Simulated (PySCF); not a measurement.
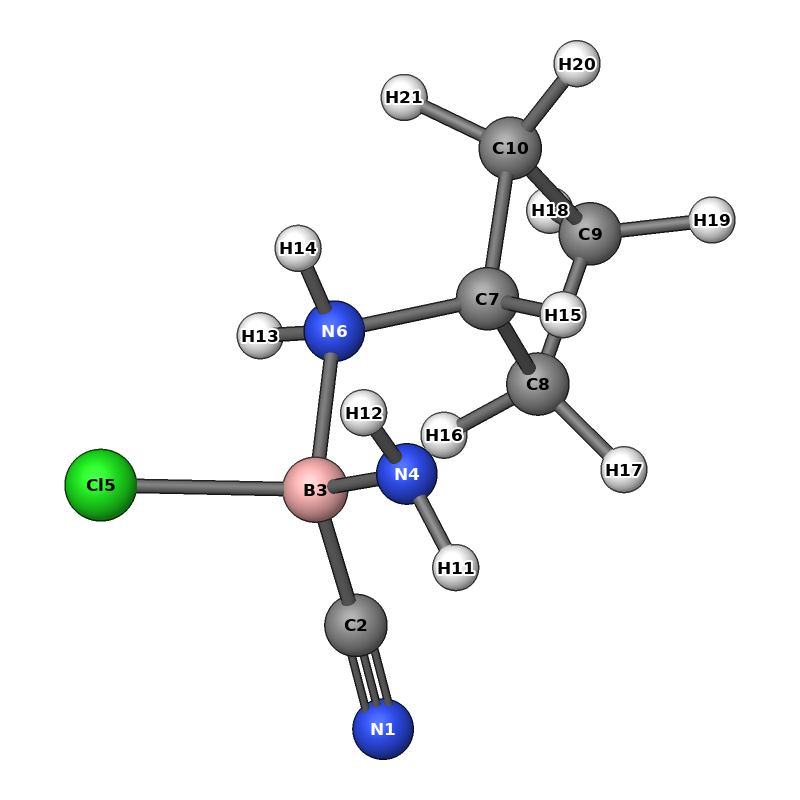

The questions are on isotropic NMR shieldings of the N atoms. Computed geometry: GFN2-xTB optimisation. No frequency run is at hand to confirm it as a minimum. Level of theory: GIAO PBE0/pcSseg-1 NMR shielding, non-relativistic, gas phase (PySCF 2.14.0).

Give the isotropic NMR shieldings of the N atoms atom by atom.

| atom | σ (ppm) |
| --- | --- |
| N1 | −70.7 |
| N4 | 225.2 |
| N6 | 153.5 |

The geometry is semi-empirical. Around B such bond lengths and angles can be off by a tenth of an ångström or more and by several degrees, and values that hang on the shape move with them.

The PBE0/pcSseg-1 NMR shielding run behind this (21 atoms in its input) took 2.2 min on one thread of Intel Xeon at 2.5 GHz, with a peak memory of 1 GiB. The host was shared with other jobs.
